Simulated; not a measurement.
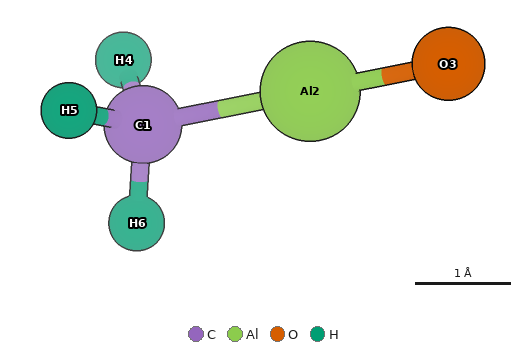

The input geometry (ball-and-stick view, seen at a tilt; atoms are numbered from 1 in the order of the input). Sticks mark near contacts. Bond lengths as drawn: Al–C 1.94 Å, Al–O 1.61 Å and C–H 1.10 Å.

Run report: CH3AlO, single-point calculation

The run: single-point calculation of CH3AlO. Method and program: HF/def2-TZVPP, RHF.

The geometry was optimised with B3LYP/def2-SVP.

## Input
```yaml
crystal:
  periodic: [false, false, false]
  atoms:
    - {symbol: C, position_ang: [-0.414380, 0.500419, -0.316785]}
    - {symbol: Al, position_ang: [0.700048, -0.845401, 0.535118]}
    - {symbol: O, position_ang: [1.621102, -1.957683, 1.239235]}
    - {symbol: H, position_ang: [0.067481, 1.489576, -0.264845]}
    - {symbol: H, position_ang: [-1.393616, 0.563582, 0.183638]}
    - {symbol: H, position_ang: [-0.580535, 0.249408, -1.376361]}
basis:
  gaussian: {orbitals: def2-TZVPP}
hamiltonian: {xc: hf}
```

Run on 1 thread of Arm Neoverse V1, 112 GiB of memory available, shared host.

Run as:
```bash
dft run input.yaml --threads 1 --pin off --max-ram 3480MiB --events-out events.jsonl --progress --plain --runs-dir runs
```

## Output
```
Functional definition: HF
  name "HF"
  exchange = exact_x
  correlation = 0
919 factors; their error is unknown
mean field evaluation 1: about -9692.2967 eV, gradient 5.6e1 eV
mean field evaluation 2: about -9690.2016 eV, gradient 6.7e1 eV
mean field evaluation 4: about -9698.8795 eV, gradient 1.8e0 eV
mean field evaluation 8: about -9698.8948 eV, gradient 5.6e-2 eV
mean field -9698.97027740 eV, -356.4305834961 hartree, gradient 5.6e-6 eV, S^2 0.000000; 0 other end points of the search recorded, 0 dependent functions left out
reference -9698.97027740 eV, -356.4305834961 hartree; 15, 15 occupied and 131, 131 virtual orbitals, 919 factors
Total energy: -9698.97027740 eV, -356.4305834961 hartree
```

## Results in brief

```csv
quantity,value
outcome,converged
total energy,−356.430583 hartree
basis functions,146
SCF solution under orbital rotations,stable
wall time,1.6 s
peak memory,0.21 GiB
```
